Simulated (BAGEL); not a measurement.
# [SiCl3]+ (SMILES Cl[Si+](Cl)Cl) at 3 levels

Wanted: a comparison of 3 runs (HF/STO-3G, HF/6-31G*, HF/aug-cc-pVDZ) of [SiCl3]+. 

The results are computed with BAGEL 1.2.2.

2 further runs of the same task are left out: 1 that didn't finish, 1 set aside as unsound or not needed.

### Step 1. The structure to begin with

The species is [SiCl3]+ (4 atoms), meant as a singlet with charge +1. SMILES: `Cl[Si+](Cl)Cl`. One bond was lengthened or shortened from a relaxed shape.

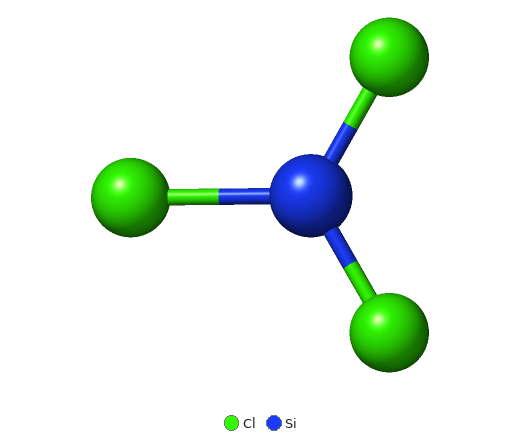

The structure, seen from a chosen angle (chlorine green, silicon blue).

### Step 2. A single-point energy at HF/STO-3G (density fitting with qzvpp-jkfit) (run 1)

Input file job.json:

```json
{ "bagel" : [

{
  "title" : "molecule",
  "basis" : "sto-3g",
  "df_basis" : "qzvpp-jkfit",
  "angstrom" : "true",
  "geometry" : [
    { "atom" : "Cl", "xyz" : [   -1.523602,   -0.816105,    1.206918 ] },
    { "atom" : "Si", "xyz" : [    0.032398,   -0.193905,    0.215918 ] },
    { "atom" : "Cl", "xyz" : [    1.804398,   -0.863405,    0.665518 ] },
    { "atom" : "Cl", "xyz" : [   -0.216000,    1.292000,   -1.440300 ] }
  ]
},
{
  "title" : "hf",
  "charge" : 1
},
{
  "title" : "print",
  "file" : "orbitals.molden",
  "orbitals" : "true"
}

]}
```

Run with:

```sh
$ BAGEL_NUM_THREADS=1 BAGEL job.json > job.out
```

What it wrote:

```text
* using 1 threads per process

  ===============================================================
  ===============================================================

  *** Geometry ***

  { "atom" : "Cl", "xyz" : [     -2.879191,     -1.542215,      2.280744 ] },
  { "atom" : "Si", "xyz" : [      0.061223,     -0.366427,      0.408026 ] },
  { "atom" : "Cl", "xyz" : [      3.409818,     -1.631599,      1.257647 ] },
  { "atom" : "Cl", "xyz" : [     -0.408181,      2.441526,     -2.721773 ] },

  Number of auxiliary basis functions:      512

  Since a DF basis is specified, we compute 2- and 3-index integrals:
    o Being stored without compression. Storage requirement is 0.005 GB

  Number of basis functions:       36
  Number of electrons      :       65

    * METHOD: MOLECULE                             0.25

  *** RHF ***

  === Nuclear Repulsion ===
   315.2934582682

      * DIIS with orbital gradients will be used.

  === RHF iteration (sto-3g) ===
      0      -1648.95006968          0.01750739           0.04
      1      -1649.14233449          0.00726813           0.04
      2      -1649.17124953          0.00065633           0.04
      3      -1649.17187054          0.00018068           0.05
      4      -1649.17192156          0.00004456           0.04
      5      -1649.17192493          0.00000637           0.05
      6      -1649.17192499          0.00000183           0.04
      7      -1649.17192500          0.00000040           0.05
      8      -1649.17192500          0.00000008           0.04
      9      -1649.17192500          0.00000002           0.04
     10      -1649.17192500          0.00000000           0.05
    * SCF iteration converged.

    * Permanent dipole moment:
           (   -0.024882,     0.149069,    -0.165502) a.u.

    * METHOD: HF                                   0.58

    * METHOD: PRINT                                0.00

  ===============================================================
```

Run time: 1 s. Hardware: 1 thread of Intel Xeon Platinum 8375C at 2.90GHz (Ice Lake), shared host; peak memory 0.08 GiB.

### Step 3. A single-point energy at HF/6-31G(d) (density fitting with qzvpp-jkfit, spherical functions) (run 2)

Input file input.json:

```json
{ "bagel" : [

{
  "title" : "molecule",
  "basis" : "6-31gs.json",
  "df_basis" : "qzvpp-jkfit",
  "angstrom" : true,
  "geometry" : [
    { "atom" : "Cl", "xyz" : [   -1.523602,   -0.816105,    1.206918 ] },
    { "atom" : "Si", "xyz" : [    0.032398,   -0.193905,    0.215918 ] },
    { "atom" : "Cl", "xyz" : [    1.804398,   -0.863405,    0.665518 ] },
    { "atom" : "Cl", "xyz" : [   -0.216000,    1.292000,   -1.440300 ] }
  ]
},
{ "title" : "hf", "charge" : 1 },
{ "title" : "print", "file" : "orbitals.molden", "orbitals" : true }

]}
```

The basis set 6-31G* is read from a file made from the Basis Set Exchange's data (not shown).

Run with:

```sh
$ BAGEL_NUM_THREADS=1 BAGEL input.json > input.out
```

What it wrote:

```text
* using 1 threads per process

  ===============================================================
  ===============================================================

  *** Geometry ***

  { "atom" : "Cl", "xyz" : [     -2.879191,     -1.542215,      2.280744 ] },
  { "atom" : "Si", "xyz" : [      0.061223,     -0.366427,      0.408026 ] },
  { "atom" : "Cl", "xyz" : [      3.409818,     -1.631599,      1.257647 ] },
  { "atom" : "Cl", "xyz" : [     -0.408181,      2.441526,     -2.721773 ] },

  Number of auxiliary basis functions:      512

  Since a DF basis is specified, we compute 2- and 3-index integrals:
    o Being stored without compression. Storage requirement is 0.021 GB

  Number of basis functions:       72
  Number of electrons      :       65

    * METHOD: MOLECULE                             0.34

  *** RHF ***

  === Nuclear Repulsion ===
   315.2934582682

      * DIIS with orbital gradients will be used.

  === RHF iteration (6-31gs.json) ===
      0      -1666.99129431          0.01506310           0.10
      1      -1667.09526319          0.00946936           0.10
      2      -1667.14547541          0.00084211           0.09
      3      -1667.14641473          0.00020658           0.10
      4      -1667.14646896          0.00006519           0.09
      5      -1667.14647802          0.00002661           0.09
      6      -1667.14647965          0.00000747           0.09
      7      -1667.14647976          0.00000286           0.09
      8      -1667.14647977          0.00000084           0.09
      9      -1667.14647977          0.00000017           0.09
     10      -1667.14647977          0.00000004           0.09
     11      -1667.14647977          0.00000001           0.09
     12      -1667.14647977          0.00000000           0.09
    * SCF iteration converged.

    * Permanent dipole moment:
           (   -0.060221,     0.360397,    -0.401239) a.u.

    * METHOD: HF                                   1.40

    * METHOD: PRINT                                0.02

  ===============================================================
```

It took 2 s on 1 thread of Intel Xeon Platinum 8375C at 2.90GHz (Ice Lake), shared host; peak memory 0.12 GiB.

### Step 4. A single-point energy at HF/aug-cc-pVDZ (density fitting with qzvpp-jkfit) (run 3)

Changes to input.json since step 3:

```diff
@@ -4,3 +4,3 @@
   "title" : "molecule",
-  "basis" : "6-31gs.json",
+  "basis" : "aug-cc-pvdz.json",
   "df_basis" : "qzvpp-jkfit",
@@ -14,4 +14,11 @@
 },
-{ "title" : "hf", "charge" : 1 },
-{ "title" : "print", "file" : "orbitals.molden", "orbitals" : true }
+{
+  "title" : "hf",
+  "charge" : 1
+},
+{
+  "title" : "print",
+  "file" : "orbitals.molden",
+  "orbitals" : true
+}
```

The basis set aug-cc-pVDZ is read from a file made from the Basis Set Exchange's data (not shown).

Run with:

```sh
$ BAGEL_NUM_THREADS=1 BAGEL input.json > input.out
```

What it wrote:

```text
* using 1 threads per process

  ===============================================================
  ===============================================================

  *** Geometry ***

  { "atom" : "Cl", "xyz" : [     -2.879191,     -1.542215,      2.280744 ] },
  { "atom" : "Si", "xyz" : [      0.061223,     -0.366427,      0.408026 ] },
  { "atom" : "Cl", "xyz" : [      3.409818,     -1.631599,      1.257647 ] },
  { "atom" : "Cl", "xyz" : [     -0.408181,      2.441526,     -2.721773 ] },

  Number of auxiliary basis functions:      512

  Since a DF basis is specified, we compute 2- and 3-index integrals:
    o Being stored without compression. Storage requirement is 0.048 GB

  Number of basis functions:      108
  Number of electrons      :       65

    * METHOD: MOLECULE                             0.41

  *** RHF ***

  === Nuclear Repulsion ===
   315.2934582682

      * DIIS with orbital gradients will be used.

  === RHF iteration (aug-cc-pvdz.json) ===
      0      -1667.01254376          0.01676455           0.16
      1      -1667.15776467          0.01170757           0.15
      2      -1667.25276780          0.00093364           0.14
[... 10 lines of this table left out ...]
     13      -1667.25424897          0.00000000           0.14
    * SCF iteration converged.

    * Permanent dipole moment:
           (   -0.058628,     0.350814,    -0.390642) a.u.

    * METHOD: HF                                   2.35

    * METHOD: PRINT                                0.04

  ===============================================================
```

It took 3 s on 1 thread of Intel Xeon Platinum 8375C at 2.90GHz (Ice Lake), shared host; peak memory 0.17 GiB.

### Step 5. Overview of the runs

```csv
run,level,energy (Eh),HOMO energy (eV),LUMO energy (eV),HOMO–LUMO gap (eV),wall time
1,HF/STO-3G (density fitting with qzvpp-jkfit),-1649.171925,-17.89,-4.55,13.34,1 s
2,"HF/6-31G* (density fitting with qzvpp-jkfit, spherical functions)",-1667.146480,-18.55,-5.69,12.86,2 s
3,HF/aug-cc-pVDZ (density fitting with qzvpp-jkfit),-1667.254249,-18.40,-5.36,13.04,3 s
```

### Step 6. Outcome

```
            quantity           value
 run 3: total energy  -1667.25425 Eh
  run 3: HOMO energy       -18.40 eV
  run 3: LUMO energy        -5.36 eV
run 3: HOMO–LUMO gap        13.04 eV
```

What this shows: The HOMO–LUMO gap runs from 12.86 eV (HF/6-31G*) to 13.34 eV (HF/STO-3G). In run 1 the basis is minimal, so the values are rough. All runs together took 6 s, the longest 3 s.
